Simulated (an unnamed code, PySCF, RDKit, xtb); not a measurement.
**LiBNS+: a search for the lowest isomer**

Given the formula LiBNS+ (charge +1) and nothing else, which arrangement of the atoms is the most stable in the gas at 298.15 K, and what are its properties?

The funnel: GFN2-xTB relaxations, single points with a density functional, relaxations at B3LYP-D3(BJ)/6-311G**, harmonic vibrations, and a last energy at a higher level. All values are calculated.

7 further runs of the same task are left out: 7 set aside as unsound or not needed.

## (1) Drawing up candidates

A program enumerates the bonding patterns with one Lewis structure each (two rings at most, one unusual centre or charged pair), with their diastereomers. O–O, O–halogen and N–halogen bonds and N–N–N chains are not drawn. That gives 15 candidates.

c047 [Li][S](=[B+])#N; c302 [B+]=[N+]1[Li-][S]1; c390 [Li-]1[N+]2=B[S@+]12; c413 [Li-]1[B]=[N+]=[S+]1; c459 S=[N+]1[Li-][B+]1; c461 [Li-]1[B]2[S+]=[N+]12; c608 [Li][N+]#S#B; c610 [Li][B]=[N+]=S; c805 [Li-]1[B+][S+]=[N]1; c807 [Li][S@+]1B=N1; c809 [Li][B]1N=[S+]1; c929 [Li][B+]S#N; c956 [Li][S][N+]#B; c976 [Li][N+]1=BS1; c996 [Li][N+](=[B+])[S-].

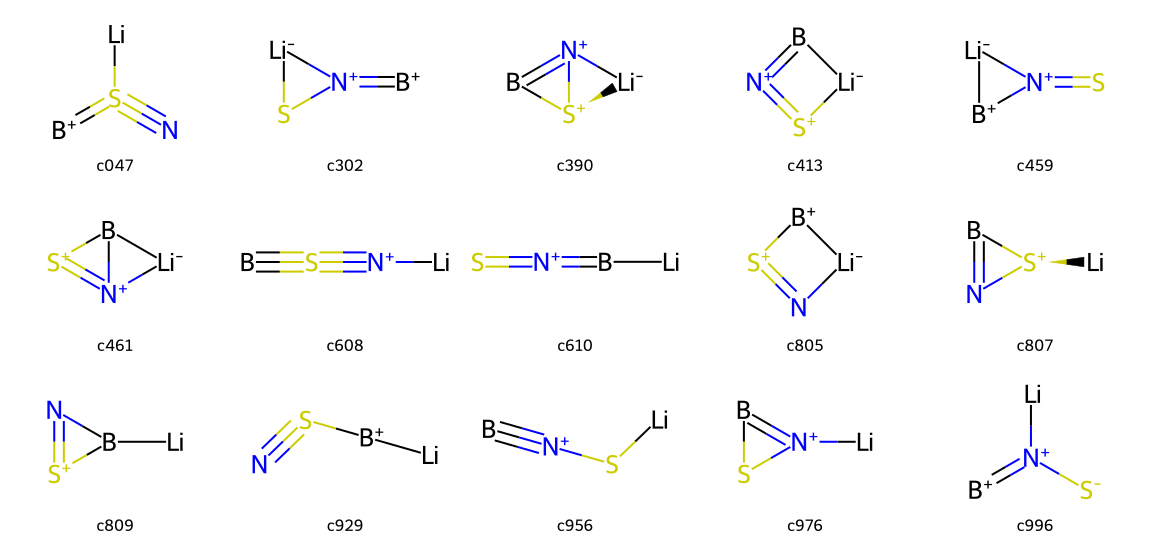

Structural formulas of the candidates.

Candidates are built by distance geometry, with a force field where one applies, in up to four conformers (letters a to d). 6 starts with atoms placed at random are added, to find patterns that the rules miss.

## (2) Search with GFN2-xTB

All 21 starts are relaxed the same way. One of them, c140 (atoms placed at random), in full:

Contents of start.xyz:

```xyz
4
c140
B     -0.552150     0.453430    -1.257280
Li     0.618330     1.520800     0.102460
N     -1.634670     0.958180     0.021820
S     -1.387350    -0.472120     0.883990
```

Launch:

```sh
$ xtb start.xyz --gfn 2 --opt --chrg 1
```

Standard output (excerpt; [...] marks lines left out):

```text
* xtb version 6.7.1
[...]
          :  # basis functions                  22          :
[...]
          :  # electrons                        14          :
[...]
          :  Hamiltonian                  GFN2-xTB          :
[...]
          :  net charge                          1          :
          :  unpaired electrons                  0          :
[...]
   *** convergence criteria satisfied after 19 iterations ***
[...]
   *** GEOMETRY OPTIMIZATION CONVERGED AFTER 17 ITERATIONS ***
[...]
   *** convergence criteria satisfied after 3 iterations ***
[...]
         ::                     SUMMARY                     ::
         :::::::::::::::::::::::::::::::::::::::::::::::::::::
         :: total energy              -7.155148969392 Eh    ::
         :: gradient norm              0.000973153793 Eh/a0 ::
         :: HOMO-LUMO gap              0.150972729322 eV    ::
         ::.................................................::
         :: SCC energy                -7.207797044734 Eh    ::
         :: -> isotropic ES            0.116792580918 Eh    ::
         :: -> anisotropic ES         -0.000655168331 Eh    ::
         :: -> anisotropic XC          0.004035709107 Eh    ::
         :: -> dispersion             -0.001621154388 Eh    ::
         :: repulsion energy           0.052648075342 Eh    ::
         :: add. restraining           0.000000000000 Eh    ::
         :: total charge               1.000000000004 e     ::
         :::::::::::::::::::::::::::::::::::::::::::::::::::::
[...]
         7        1.8976           -0.5562081             -15.1352 (HOMO)
         8        0.1024           -0.5506599             -14.9842 (LUMO)
[...]
     #   Z          covCN         q      C6AA      α(0)
     1   5 B        2.563     0.122    20.496     7.746
     2   3 Li       1.237     0.553    33.235    17.449
     3   7 N        2.163    -0.258    27.265     7.748
     4  16 S        1.819     0.584   119.496    18.399
[...]
     #   Z sym  total        # sym  WBO       # sym  WBO       # sym  WBO
 ---------------------------------------------------------------------------
     1   5 B    2.571 --     3 N    1.071     4 S    0.916     2 Li   0.584
     2   3 Li   0.699 --     1 B    0.584
     3   7 N    2.966 --     4 S    1.796     1 B    1.071
     4  16 S    2.729 --     3 N    1.796     1 B    0.916
 ---------------------------------------------------------------------------
[...]
molecular dipole:
                 x           y           z       tot (Debye)
 q only:       -0.693       0.981      -0.432
   full:       -1.009       1.637      -0.240       4.924
molecular quadrupole (traceless):
[...]
          | TOTAL ENERGY               -7.155148969392 Eh   |
          | GRADIENT NORM               0.000973153793 Eh/α |
          | HOMO-LUMO GAP               0.150972729322 eV   |
           -------------------------------------------------
[...]
```

## (3) The minima found

20 of the 21 relaxations converged; 8 ended on a minimum already found. 12 distinct structures remain:

```
label             start         SMILES after     spin  energy (kcal/mol)           note
 c292  random and drawn      [Li][N][B][S] ‡  singlet                0.0               
 c720            random      [Li][N][B][S] ‡  singlet                0.2               
c461a             drawn      [Li][N][B][S] ‡  singlet                1.0  bonds changed
c807a             drawn      [Li][N][B][S] ‡  singlet                2.5  bonds changed
c459a             drawn       [Li][B]=[N+]=S  singlet                9.1  bonds changed
c610a             drawn       [Li][B]=[N+]=S  singlet               10.3               
c956a             drawn        [Li][S][N+]#B  singlet               26.2               
c996a             drawn        [Li][S][N+]#B  singlet               26.3  bonds changed
c929a             drawn      [Li][B]1N=[S+]1  singlet               30.2  bonds changed
 c832            random  [Li]1[B]2[S][N]12 ‡  singlet               30.6               
 c140            random      [Li][B]1N=[S+]1  singlet               31.0               
c608a             drawn         [Li][N+]#S#B  singlet               88.1
```

‡ marks the bonded skeleton alone, with all bonds drawn single: no Lewis structure was assigned that passes a check against the bond lengths.

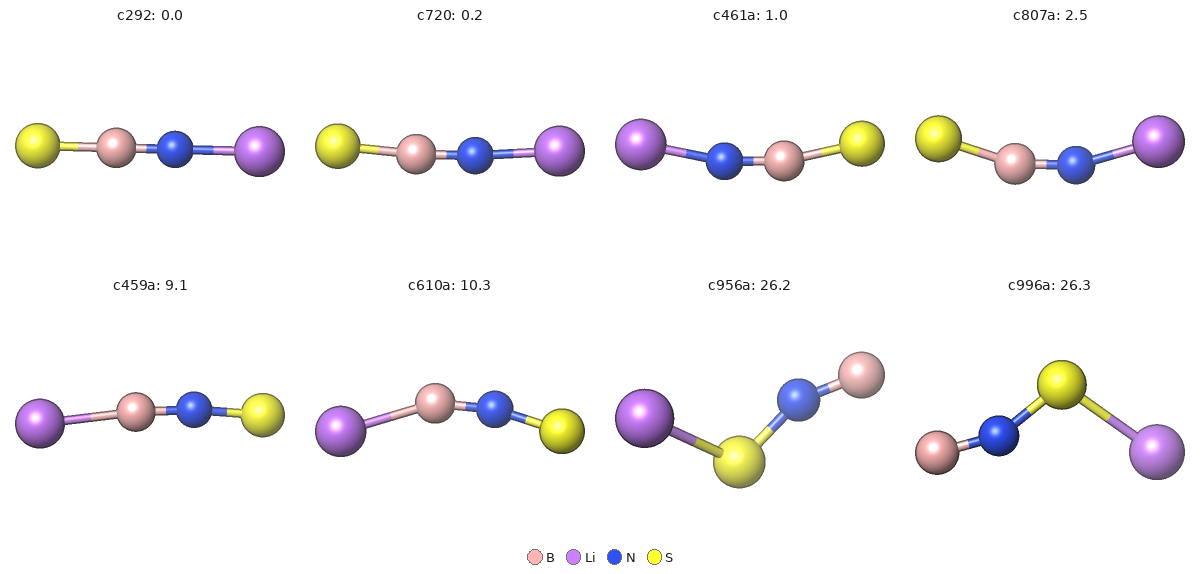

The 8 lowest minima that did not fall apart, with their GFN2-xTB energies in kcal/mol.

## (4) Single points on the low minima

A choice of the minima (the low ones first, few conformers of a pattern, up to a cap) and the lowest that fell apart get a single point at r2SCAN-D4/def2-SVP on the tight-binding geometry, and one at HF/STO-3G for comparison. The lowest singlets are also tried as triplets at the same geometry (label ending in t). Within 25 kcal/mol but not screened, among others: c461a, c807a. The first, c292:

Contents of input.yaml:

```yaml
basis:
  gaussian: {orbitals: def2-SVP}
crystal:
  periodic: [false, false, false]
  atoms:
    - {symbol: B, position_ang: [0.205424, -0.803295, 0.494532]}
    - {symbol: Li, position_ang: [0.821184, 1.990990, -0.700114]}
    - {symbol: "N", position_ang: [0.457502, 0.344541, 0.002297]}
    - {symbol: S, position_ang: [-0.130960, -2.336136, 1.151225]}
total_charge: 1
hamiltonian: {xc: {name: r2SCAN}, dispersion: d4}
scf: {lower_state_search: "off"}
```

Launch:

```sh
$ dft run input.yaml --threads 1 --pin off --max-ram 2610MiB --events-out events.jsonl --progress --plain --runs-dir runs
```

Standard output (excerpt; [...] marks lines left out):

```text
Warning: RAYON_NUM_THREADS=1 ignored (pool sized by the plan → 1); use --threads N
Functional definition: r2SCAN
  name "r2SCAN"
[...]
667 factors; their error is unknown
[...]
mean field -13190.71489287 eV, -484.7498313253 hartree, gradient 7.2e-6 eV, S^2 0.000000; 0 other end points of the search recorded, 0 dependent functions left out
reference -13190.71490572 eV, -484.7498317976 hartree; 15, 15 occupied and 40, 40 virtual orbitals, 667 factors
Total energy: -13190.73133322 eV, -484.7504354972 hartree
Checks for a lower state left out: stability, starts, cluster_reference, orbital_swaps, neighbouring_geometries, increment
```

Wall time 21 s (1 thread of AMD EPYC (Zen 3), shared host).

Relative energies in kcal/mol, each column from its lowest structure that stays in one piece:

```
 label           SMILES     spin  GFN2-xTB  HF/STO-3G  r2SCAN-D4/def2-SVP
 c292t  [Li][N][B][S] ‡  triplet         –          –                 0.0
  c292  [Li][N][B][S] ‡  singlet       0.0        0.0                30.4
  c720  [Li][N][B][S] ‡  singlet       0.2        0.2                30.5
c459at   [Li][B]=[N+]=S  triplet         –          –                31.2
 c459a   [Li][B]=[N+]=S  singlet       9.1       24.0                58.6
 c610a   [Li][B]=[N+]=S  singlet      10.3       27.7                60.3
```

‡ marks the bonded skeleton alone, with all bonds drawn single: no Lewis structure was assigned that passes a check against the bond lengths.

Measured from c292, GFN2-xTB misplaces c610a by 20 kcal/mol against r2SCAN-D4/def2-SVP, so minima dropped on its energies alone could hide the lowest isomer.

## (5) Refinement at B3LYP-D3(BJ)/6-311G**

3 candidates are relaxed at B3LYP-D3(BJ)/6-311G** (chosen among the lowest in one piece, with other spins of them). The first, c292t:

Edit input.yaml of step 4 so:

```diff
@@ -1,3 +1,4 @@
 basis:
-  gaussian: {orbitals: def2-SVP}
+  gaussian:
+    orbitals: 6-311G_st__st_-spherical.json
 crystal:
@@ -10,3 +11,9 @@
 total_charge: 1
-hamiltonian: {xc: {name: r2SCAN}, dispersion: d4}
-scf: {lower_state_search: "off"}
+relax:
+  f_tol: 0.003
+hamiltonian:
+  xc: {name: B3LYP}
+  dispersion: d3bj
+magnetization:
+  spin_polarized: true
+  initial_magnetization: 2
```

The basis set 6-311G** is read from a file made from the Basis Set Exchange's data (not shown).

Launch:

```sh
$ dft run input.yaml --threads 1 --pin off --max-ram 2610MiB --events-out events.jsonl --progress --plain --runs-dir runs
```

Standard output (excerpt; [...] marks lines left out):

```text
Warning: RAYON_NUM_THREADS=1 ignored (pool sized by the plan → 1); use --threads N
[...]
Functional definition: B3LYP
  name "B3LYP"
[...]
755 factors; integrals over basis functions are off by at most 2.2e-4 eV
[...]
mean field -13200.62986361 eV, -485.1141997794 hartree, gradient 3.5e-5 eV, S^2 2.050364; 2 other end points of the search recorded, 0 dependent functions left out
[...]
reference -13200.63014430 eV, -485.1142100944 hartree; 16, 14 occupied and 64, 66 virtual orbitals, 755 factors
relax step   1: F+E_penalty+E_count = -13200.79129285 eV  Δ(F+E_penalty+E_count) = +0.000e0 eV  max|allowed force component| = 2.578e0 eV/Å  Δτ_max = 0.0000 Å  (52 SCF iters, accepted)
[...]
relax step   4: F+E_penalty+E_count = -13200.86934141 eV  Δ(F+E_penalty+E_count) = -3.312e-4 eV  max|allowed force component| = 1.666e-2 eV/Å  Δτ_max = 0.0050 Å  (30 SCF iters, accepted)
[...]
relax step   5: F+E_penalty+E_count = -13200.86934806 eV  Δ(F+E_penalty+E_count) = -6.651e-6 eV  max|allowed force component| = 5.773e-4 eV/Å  Δτ_max = 0.0006 Å  (24 SCF iters, accepted)
755 factors; integrals over basis functions are off by at most 2.5e-4 eV
[...]
mean field -13200.70979399 eV, -485.1171371668 hartree, gradient 1.7e-5 eV, S^2 2.055384; 3 other end points of the search recorded, 0 dependent functions left out
[...]
reference -13200.71007562 eV, -485.1171475165 hartree; 16, 14 occupied and 64, 66 virtual orbitals, 755 factors
Total energy: -13200.86962969 eV, -485.1230110204 hartree
Atom 0 at     0.195523    -0.849232     0.514326 Å, force    -0.000006    -0.000228    -0.000434 eV/Å
Atom 1 at     0.835235     2.056816    -0.728878 Å, force    -0.000115    -0.000066    -0.000189 eV/Å
Atom 2 at     0.457002     0.339492     0.005383 Å, force     0.000178     0.000176     0.000577 eV/Å
Atom 3 at    -0.134611    -2.350976     1.157108 Å, force    -0.000057     0.000119     0.000045 eV/Å
Dipole moment:     0.412708     1.874917    -0.801937 e Å
```

Wall time 68 s (1 thread of AMD EPYC (Zen 3), shared host).

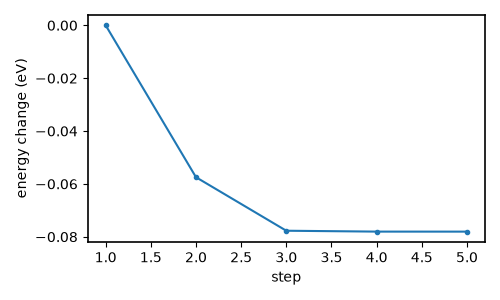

Energy along the run, all evaluated steps.

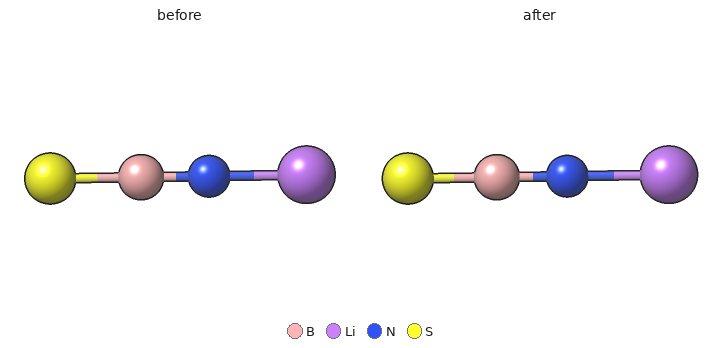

Before and after, at one scale.

After the run. Bond lengths: B1–N3 1.319 Å, Li2–N3 1.906 Å, B1–S4 1.667 Å. Angles: B1–N3–Li2 180.0°, N3–B1–S4 180.0°.

## (6) Ranking at B3LYP-D3(BJ)/6-311G**

```
label     spin  r2SCAN-D4/def2-SVP (kcal/mol)  B3LYP-D3(BJ)/6-311G**, relaxed (kcal/mol)  time                  note
c292t  triplet                            0.0                                        0.0  68 s                      
 c292  singlet                           30.4                                       26.8  31 s                      
 c720  singlet                           30.5                                       26.8  64 s  same minimum as c292
```

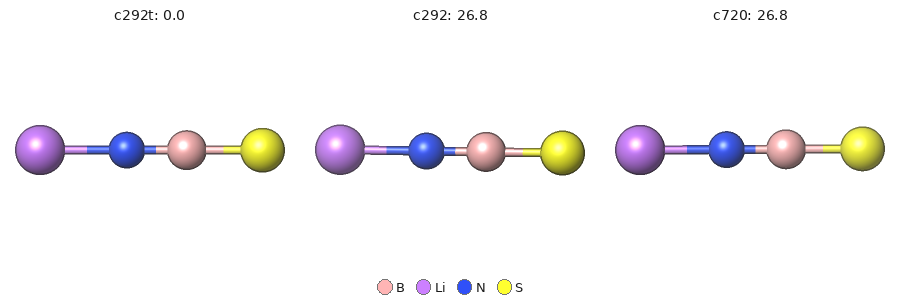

The relaxed structures, with energies at B3LYP-D3(BJ)/6-311G** in kcal/mol.

## (7) Vibrations and thermal terms

The lowest few in one piece go on as finalists. Harmonic vibrations at B3LYP-D3(BJ)/6-311G** test each finalist and give the zero-point energy and the thermal terms. The first, c292t:

Contents of input.yaml:

```yaml
crystal:
  periodic: [false, false, false]
  atoms:
    - {symbol: B, position_ang: [0.000000, 0.000000, -0.719400]}
    - {symbol: Li, position_ang: [0.000000, 0.000000, 2.505488]}
    - {symbol: N, position_ang: [0.000000, 0.000000, 0.599864]}
    - {symbol: S, position_ang: [0.000000, 0.000000, -2.385951]}
basis:
  gaussian: {orbitals: 6-311G_st__st_-spherical.json}
hamiltonian: {xc: {name: B3LYP}, dispersion: d3bj}
phonons: {}
scf: {lower_state_search: "off"}
magnetization: {spin_polarized: true, initial_magnetization: 2}
total_charge: 1
```

The basis set 6-311G** is read from a file made from the Basis Set Exchange's data (not shown).

Launch:

```sh
$ dft run input.yaml --threads 1 --pin off --max-ram 2610MiB --events-out events.jsonl --progress --plain --runs-dir runs
```

Standard output (excerpt; [...] marks lines left out):

```text
Warning: RAYON_NUM_THREADS=1 ignored (pool sized by the plan → 1); use --threads N
[... 2 set-up lines as earlier in the session ...]
[...]
755 factors; integrals over basis functions are off by at most 3.5e-4 eV
[...]
mean field -13200.70979412 eV, -485.1171371713 hartree, gradient 1.1e-6 eV, S^2 2.055384; 0 other end points of the search recorded, 0 dependent functions left out
[...]
reference -13200.71007575 eV, -485.1171475210 hartree; 16, 14 occupied and 64, 66 virtual orbitals, 755 factors
[...]
755 factors; integrals over basis functions are off by at most 3.5e-4 eV
[...]
mean field -13200.70978513 eV, -485.1171368410 hartree, gradient 1.5e-6 eV, S^2 2.055385; 0 other end points of the search recorded, 0 dependent functions left out
[...]
reference -13200.71006676 eV, -485.1171471908 hartree; 16, 14 occupied and 64, 66 virtual orbitals, 755 factors
[...]
755 factors; integrals over basis functions are off by at most 3.5e-4 eV
mean field -13200.70976125 eV, -485.1171359633 hartree, gradient 2.9e-6 eV, S^2 2.055534; 0 other end points of the search recorded, 0 dependent functions left out
[...]
reference -13200.71004288 eV, -485.1171463132 hartree; 16, 14 occupied and 64, 66 virtual orbitals, 755 factors
Total energy: -13200.86962983 eV, -485.1230110253 hartree
Atom 0 at     0.000000     0.000000    -0.719400 Å, force    -0.000000     0.000000    -0.000091 eV/Å
Atom 1 at     0.000000     0.000000     2.505488 Å, force     0.000000     0.000000    -0.000014 eV/Å
Atom 2 at     0.000000     0.000000     0.599864 Å, force     0.000000    -0.000000     0.000025 eV/Å
Atom 3 at     0.000000     0.000000    -2.385951 Å, force     0.000000    -0.000000     0.000080 eV/Å
Dipole moment:     0.000000    -0.000000     2.080564 e Å
Vibrations: 112.97 112.97 335.92 335.92 467.40 787.97 1525.50 cm⁻¹, zero-point energy 0.228047 eV
Checks for a lower state left out: stability, starts, cluster_reference, orbital_swaps, neighbouring_geometries, increment
```

Wall time 2.5 min (1 thread of AMD EPYC (Zen 3), shared host).

## (8) Thermal terms of the finalists

At 298.15 K and 1 atm, ideal gas, rigid rotor and harmonic oscillator:

```
label           SMILES     spin  point group  lowest mode (cm⁻¹)  zero-point (kcal/mol)  G − E (kcal/mol)
c292t  [Li][N][B][S] ‡  triplet          C∞v                 113                    5.3             -11.3
 c292  [Li][N][B][S] ‡  singlet          C∞v                  90                    5.5             -10.6
```

‡ marks the bonded skeleton alone, with all bonds drawn single: no Lewis structure was assigned that passes a check against the bond lengths.

## (9) Last filter: a higher level

Each finalist gets a single point at CCSD(T)/def2-TZVPP.

c292t, CCSD(T)/def2-TZVPP:

Contents of input.yaml:

```yaml
basis:
  gaussian: {orbitals: def2-TZVPP}
crystal:
  periodic: [false, false, false]
  atoms:
    - symbol: B
      position_ang: [0.000000, 0.000000, -0.719400]
    - symbol: Li
      position_ang: [0.000000, 0.000000, 2.505488]
    - symbol: "N"
      position_ang: [0.000000, 0.000000, 0.599864]
    - symbol: S
      position_ang: [0.000000, 0.000000, -2.385951]
total_charge: 1
magnetization: {spin_polarized: true, initial_magnetization: 2}
correlation: {method: ccsd_t, frozen_orbitals: {Li: 0, S: 5, "N": 1, B: 1}}
scf: {omitted_lower_state_checks: [cluster_reference]}
```

Launch:

```sh
$ dft run input.yaml --threads 1 --pin off --max-ram 2610MiB --events-out events.jsonl --progress --plain --runs-dir runs
```

Standard output (excerpt; [...] marks lines left out):

```text
Warning: RAYON_NUM_THREADS=1 ignored (pool sized by the plan → 1); use --threads N
Functional definition: HF
  name "HF"
[...]
784 factors; integrals over basis functions are off by at most 1.2e-3 eV
[...]
mean field -13169.14461015 eV, -483.9571380562 hartree, gradient 1.4e-6 eV, S^2 2.209936; 11 other end points of the search recorded, 0 dependent functions left out
7 core orbitals not correlated: weight in the atoms' cores, before any rotation towards them, 1.000 or more for the frozen orbitals, at most 0.000 for the correlated occupied ones
reference -13169.14461015 eV, -483.9571380562 hartree; 9, 7 occupied and 107, 109 virtual orbitals, 784 factors
second order -11.01415094 eV of doubles, -0.00000000 eV of singles
cycle   1  -11.67840333 eV  change   -6.6e-1 eV  update   1.1e-1
[...]
cycle  16  -12.36152407 eV  change    5.1e-6 eV  update   7.8e-6
perturbative correction -0.67340895 eV, -0.0247473226 hartree
Total energy: -13182.17954317 eV, -484.4361630094 hartree
Checks for a lower state left out: cluster_reference
```

It took 88 s on 1 thread of AMD EPYC (Zen 3), shared host; peak memory 0.86 GiB.

## (10) c292 at CCSD(T)/def2-TZVPP

Contents of input.yaml:

```yaml
crystal:
  periodic: [false, false, false]
  atoms:
    - {symbol: B, position_ang: [0.000000, 0.000000, -0.708098]}
    - {symbol: Li, position_ang: [0.000000, 0.000000, 2.495430]}
    - {symbol: "N", position_ang: [0.000000, 0.000000, 0.599116]}
    - {symbol: S, position_ang: [0.000000, 0.000000, -2.386447]}
basis:
  gaussian:
    orbitals: def2-TZVPP
total_charge: 1
correlation:
  method: ccsd_t
  frozen_orbitals: {Li: 0, S: 5, "N": 1, B: 1}
```

Launch:

```sh
$ dft run input.yaml --threads 1 --pin off --max-ram 2610MiB --events-out events.jsonl --progress --plain --runs-dir runs
```

Standard output (excerpt; [...] marks lines left out):

```text
Warning: RAYON_NUM_THREADS=1 ignored (pool sized by the plan → 1); use --threads N
[... 2 set-up lines as earlier in the session ...]
[...]
784 factors; integrals over basis functions are off by at most 1.2e-3 eV
[...]
mean field -13166.71413686 eV, -483.8678198103 hartree, gradient 7.7e-6 eV, S^2 0.000000; 4 other end points of the search recorded, 0 dependent functions left out; unrestricted orbitals would lower it
[...]
unrestricted determinant -13168.88099616 eV, -483.9474504207 hartree, S^2 1.0233
7 core orbitals not correlated: weight in the atoms' cores, before any rotation towards them, 1.000 or more for the frozen orbitals, at most 0.000 for the correlated occupied ones
reference -13166.71413686 eV, -483.8678198103 hartree; 8, 8 occupied and 108, 108 virtual orbitals, 784 factors
second order -12.91568878 eV of doubles, -0.00000000 eV of singles
cycle   1  -12.96746528 eV  change   -5.7e-1 eV  update   1.4e-1
[...]
cycle  15  -13.78277547 eV  change    6.2e-6 eV  update   4.6e-6
perturbative correction -1.02890553 eV, -0.0378115809 hartree
WARN: these amplitudes may be one of several solutions (largest doubles amplitude 0.26, level shift 1.30 eV)
Total energy: -13181.52581787 eV, -484.4121390475 hartree
```

Run time: 1.8 min. Hardware: 1 thread of AMD EPYC (Zen 3), shared host; peak memory 0.45 GiB.

For c292 the log finds that unrestricted Hartree-Fock orbitals lie lower, a sign to watch the closed-shell reference there.

(Continued in part 2 of 2.)
